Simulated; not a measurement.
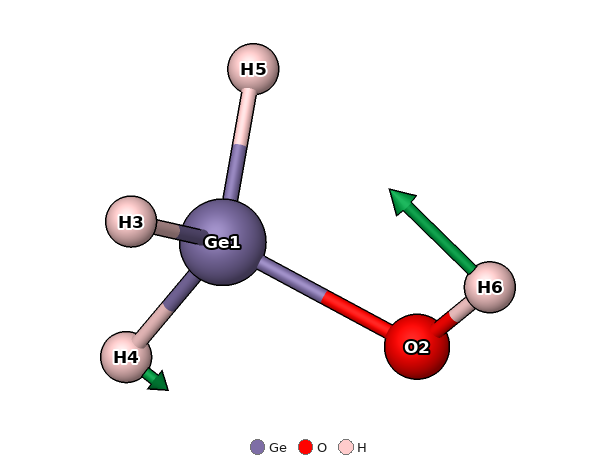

The arrows show one normal mode. Harmonic vibrations computed with RKS PBE0-D4/def2-TZVP at a stationary point of the same level.

> Describe the motion.

Mostly Ge–O–H bending.

> Estimate its harmonic wavenumber.

946 cm⁻¹; it is mode 8 of 12 counted from the lowest.

Time and hardware: the PBE0-D4/def2-TZVP vibrational analysis behind this (6 atoms in its input) took 30 s on 2 threads of Arm Neoverse V2. The host was shared, so the time is rough. The program was a development build.
